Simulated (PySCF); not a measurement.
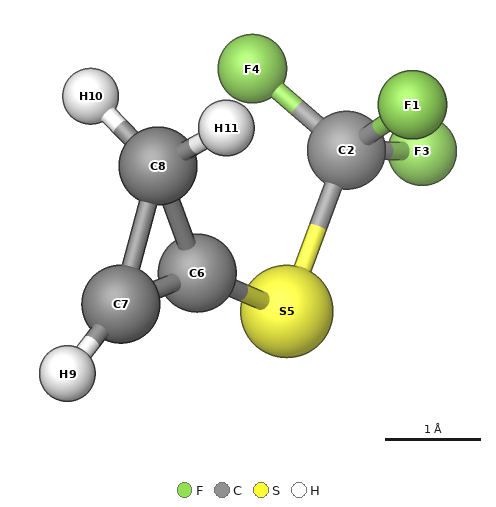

*The structure as given in the input (ball-and-stick view, seen at a tilt; atoms are numbered from 1 in the order of the input).*

Bond lengths as drawn: C–C 1.30 to 1.51 Å, C–F 1.33 Å, C–H 1.06 to 1.08 Å and C–S 1.72 to 1.84 Å.

NMR shielding calculation, with input and output: C4H3F3S

C4H3F3S, SMILES FC(F)(F)SC1=CC1, computed with GIAO HF/pcSseg-1 NMR shielding, non-relativistic, gas phase (PySCF 2.14.0).

The geometry comes from this level: GFN2-xTB. It belongs to a series of runs on one base structure; here: HF/pcSseg-1; grid level 1; guess huckel. Figures and captions count atoms from 1; the log counts them from 0 in places.

**Input**
```
{"job": {"kind": "nmr", "xc": "HF", "basis": "pcSseg-1", "pop": false, "scf": {"guess": "huckel"}, "grid": 1}, "charge": 0, "multiplicity": 1}
F      1.716835     0.551767     1.132963
C      1.869055    -0.362150     0.175575
F      3.060178    -0.926322     0.334218
F      1.874191     0.285567    -0.988707
S      0.554337    -1.645671     0.240080
C     -0.771698    -0.578193     0.011880
C     -2.047546    -0.350526    -0.110137
C     -1.152379     0.860159    -0.186915
H     -3.046568    -0.703053    -0.143984
H     -0.958002     1.328987    -1.145312
H     -1.092979     1.542104     0.654376
```

The first line tells a small driver script what to run in PySCF; the rest is the geometry in Å.

Hardware: 1 CPU thread, shared host.

Run as:
```bash
OMP_NUM_THREADS=1 python <driver script> task.json out
```

**The program's output**
```
final grid: 50352 points
cycle   1  E = -847.9207151441  dE = -2.159e+00  |g| = 2.271e+00  |ddm| = 3.705e+00
cycle   2  E = -848.4943479366  dE = -5.736e-01  |g| = 1.407e+00  |ddm| = 2.404e+00
cycle   3  E = -848.8625858418  dE = -3.682e-01  |g| = 1.162e-01  |ddm| = 1.122e+00
cycle   4  E = -848.8663959692  dE = -3.810e-03  |g| = 5.184e-02  |ddm| = 2.286e-01
cycle   5  E = -848.8672827451  dE = -8.868e-04  |g| = 1.690e-02  |ddm| = 6.478e-02
cycle   6  E = -848.8674052717  dE = -1.225e-04  |g| = 5.186e-03  |ddm| = 3.413e-02
cycle   7  E = -848.8674330904  dE = -2.782e-05  |g| = 2.574e-03  |ddm| = 1.677e-02
cycle   8  E = -848.8674385899  dE = -5.500e-06  |g| = 9.246e-04  |ddm| = 7.177e-03
cycle   9  E = -848.8674394559  dE = -8.660e-07  |g| = 3.071e-04  |ddm| = 2.980e-03
cycle  10  E = -848.8674395460  dE = -9.009e-08  |g| = 1.024e-04  |ddm| = 8.909e-04
cycle  11  E = -848.8674395548  dE = -8.823e-09  |g| = 3.584e-05  |ddm| = 2.948e-04
cycle  12  E = -848.8674395556  dE = -7.767e-10  |g| = 8.612e-06  |ddm| = 8.930e-05
converged SCF energy = -848.8674395556

GIAO shielding tensors (ppm)
atom      isotropic    diamagn.    paramagn.     s11        s22        s33       span
  0 F      264.566     474.928    -210.362    193.537    238.014    362.146    168.609
  1 C       71.155     238.313    -167.157     59.363     70.236     83.868     24.505
  2 F      281.239     467.999    -186.760    207.074    268.896    367.747    160.673
  3 F      264.440     474.891    -210.451    193.420    237.725    362.176    168.756
  4 S      405.715    1050.160    -644.445    215.968    402.082    599.096    383.128
  5 C       69.454     263.597    -194.143    -98.358    128.739    177.982    276.340
  6 C       78.258     258.891    -180.633    -83.303    128.160    189.918    273.221
  7 C      184.255     242.561     -58.306    139.615    163.094    250.057    110.441
  8 H       24.442      32.658      -8.217     19.525     23.814     29.986     10.461
  9 H       30.432      29.939       0.493     25.500     26.706     39.090     13.590
 10 H       30.434      29.929       0.505     25.506     26.690     39.106     13.599
```

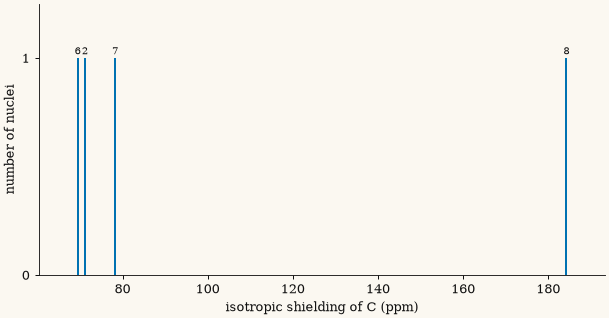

*Isotropic shieldings of the carbon nuclei in this fixed geometry, labelled by atom number; shielding grows to the right, so chemical shift grows to the left.*

The least shielded is C6 (69.5 ppm), the most shielded C8 (184.3 ppm).

**Summary**

| quantity | value |
| --- | --- |
| outcome | converged |
| total energy | −848.867440 hartree |
| HOMO | −9.39 eV |
| LUMO | 3.68 eV |
| dipole moment | 1.87 D |
| isotropic shielding, F | 264.4 to 281.2 ppm |
| isotropic shielding, C | 69.5 to 184.3 ppm |
| isotropic shielding, S | 405.7 ppm |
| isotropic shielding, H | 24.4 to 30.4 ppm |
| wall time | 7.5 s |
| peak memory | 0.73 GiB |

**Notes**

Settings chosen away from the usual ones: HF/pcSseg-1; grid level 1; guess huckel.

Hardware: one thread of Arm Neoverse V1. The machine was shared with other jobs.
